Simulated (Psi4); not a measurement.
**TlF (SMILES [F][Tl]): HF/def2-TZVP (core potential, sweep point 3)**

What is the vertical electron affinity of TlF at HF/def2-TZVP (core potential, sweep point 3)? 

The calculation is run with Psi4 1.11.

## (1) The structure to begin with

TlF has 2 atoms, charge 0, and is taken as a singlet. SMILES: `[F][Tl]`. Geometry: the measured bond length.

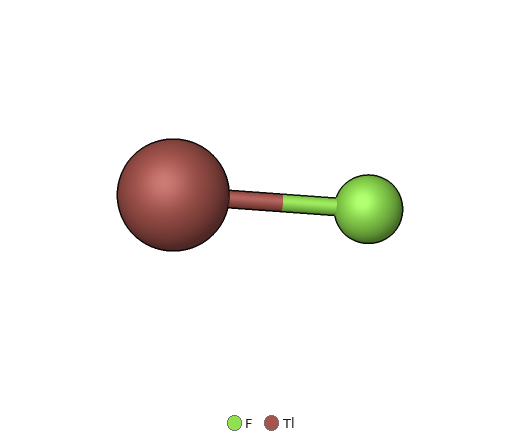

The structure, seen from a chosen angle (fluorine green, thallium brown).

## (2) A single-point energy at HF/def2-TZVP (core potential, sweep point 3)

calc.in

```
memory 1600 mb

molecule {
  0 1
  F      0.00000000     0.00000000     0.00000000
  Tl     0.00000000     0.00000000     3.93901694
  units au
  symmetry c1
}

set basis def2-TZVP
set puream true
set scf_type pk

energy_value, wavefunction = energy('scf', return_wfn=True)
print_variables()
```

On the command line:

```sh
psi4 calc.in calc.out -n 1
```

calc.out, shortened:

```text
[...]
    !!!  WARNING: ECP capability is in beta. Please check occupations closely.  !!!
[...]
  Running in c1 symmetry.
[...]
  Nuclear repulsion =   47.981514900517290
[...]
  Multiplicity = 1
[...]
  Nalpha       = 15
  Nbeta        = 15
[...]
    Number of basis functions: 81
[...]
   @RHF iter   1:  -270.92785821794649   -1.46225e+00   6.72905e-03 ADIIS/DIIS
[...]
   @RHF iter   9:  -271.04296021826804   -7.48958e-09   1.93901e-07 DIIS
[...]
    Orbital Energies [Eh]
    ---------------------
    Doubly Occupied:
       1A    -26.153133     2A     -5.654277     3A     -3.482823
       4A     -3.482823     5A     -3.474590     6A     -1.422111
       7A     -0.860243     8A     -0.860243     9A     -0.854558
      10A     -0.852987    11A     -0.852987    12A     -0.559776
      13A     -0.510876    14A     -0.510876    15A     -0.386634
[...]
  @RHF Final Energy:  -271.04296021826804
   => Energetics <=
    Nuclear Repulsion Energy =             47.9815149005172898
    One-Electron Energy =                -538.2110901557443867
    Two-Electron Energy =                 219.1866150369590684
    Total Energy =                       -271.0429602182680355
[...]
 Multipole Moments:
 ------------------------------------------------------------------------------------
     Multipole            Electronic (a.u.)      Nuclear  (a.u.)        Total (a.u.)
 ------------------------------------------------------------------------------------
 L = 1.  Multiply by 2.5417464519 to convert [e a0] to [Debye]
 Dipole X            :          0.0000000            0.0000000            0.0000000
 Dipole Y            :          0.0000000            0.0000000            0.0000000
 Dipole Z            :         27.1191327          -25.4273878            1.6917449
 Magnitude           :                                                    1.6917449
[...]
```

It took 4.2 s on 1 thread of AMD EPYC 7R43 (Zen 3), shared host; peak memory 0.26 GiB.

## (3) The doublet anion

job.dat

```
memory 1600 MB

molecule {
  -1 2
  F      0.00000000     0.00000000     0.00000000
  Tl     0.00000000     0.00000000     3.93901694
  units au
  symmetry c1
}

set reference uhf
set puream true
set scf_type pk
set maxiter 150

E = energy('scf/def2-TZVP')
```

On the command line:

```sh
psi4 -n 1 job.dat job.out
```

job.out, shortened:

```text
[...]
    !!!  WARNING: ECP capability is in beta. Please check occupations closely.  !!!
[...]
  Running in c1 symmetry.
[...]
  Nuclear repulsion =   47.981514900517290
[...]
  Multiplicity = 2
[...]
  Nalpha       = 16
  Nbeta        = 15
[...]
    Number of basis functions: 81
[...]
   @UHF iter   1:  -270.85972958750062   -1.39412e+00   7.37444e-03 ADIIS/DIIS
[...]
   @UHF iter   9:  -271.02741600835793   -7.88541e-08   9.61525e-07 DIIS
[...]
   @S^2 Observed:                7.592287364E-01
[...]
    Orbital Energies [Eh]
    ---------------------
    Alpha Occupied:
       1A    -25.967082     2A     -5.432230     3A     -3.261516
       4A     -3.257689     5A     -3.254276     6A     -1.241200
       7A     -0.639744     8A     -0.635809     9A     -0.635337
      10A     -0.633628    11A     -0.629728    12A     -0.374118
      13A     -0.338992    14A     -0.329325    15A     -0.199844
      16A      0.009054
    Alpha Virtual:
      17A      0.177454    18A      0.210719    19A      0.293841
      20A      0.317509    21A      0.381017    22A      0.420760
      23A      0.421275    24A      0.460151    25A      0.467729
[...]
  @UHF Final Energy:  -271.02741600835793
   => Energetics <=
    Nuclear Repulsion Energy =             47.9815149005172898
    One-Electron Energy =                -544.4247597582333356
    Two-Electron Energy =                 225.4158288493580926
    Total Energy =                       -271.0274160083579318
  UHF NO Occupations:
  HONO-2 :   14  A 1.9999130
  HONO-1 :   15  A 1.9955924
[...]
 Multipole Moments:
 ------------------------------------------------------------------------------------
     Multipole            Electronic (a.u.)      Nuclear  (a.u.)        Total (a.u.)
 ------------------------------------------------------------------------------------
 L = 1.  Multiply by 2.5417464519 to convert [e a0] to [Debye]
 Dipole X            :          0.0000004            0.0000000            0.0000004
 Dipole Y            :          0.0000000            0.0000000            0.0000000
 Dipole Z            :         26.6013889          -25.4273878            1.1740012
 Magnitude           :                                                    1.1740012
[...]
```

It took 4.8 s on 1 thread of AMD EPYC 7R43 (Zen 3), shared host; peak memory 0.27 GiB.

## (4) Summary of results

At HF/def2-TZVP (core potential, sweep point 3):

```
                                         quantity          value
                        singlet TlF: total energy  -271.04296 Eh
                       singlet TlF: dipole moment         4.30 D
                         singlet TlF: HOMO energy      -10.52 eV
                         singlet TlF: LUMO energy        0.58 eV
                       singlet TlF: HOMO–LUMO gap       11.10 eV
                      doublet anion: total energy  -271.02742 Eh
doublet anion: HOMO energy (highest over α and β)        0.25 eV
 doublet anion: LUMO energy (lowest over α and β)        4.83 eV
                              doublet anion: ⟨S²⟩          0.759
vertical electron affinity (to the doublet anion)      -0.423 eV
```

What this shows: The anion lies 0.42 eV (40.8 kJ/mol) above the neutral: the electron isn't bound at this level, and such a value depends on the basis. Without diffuse functions anions come out too high. Hartree–Fock misses the correlation that binds many anions. The HOMO (doublet anion) lies at positive energy, 0.25 eV: the electron is unbound at this level or held by a compact basis; values depend on the basis.
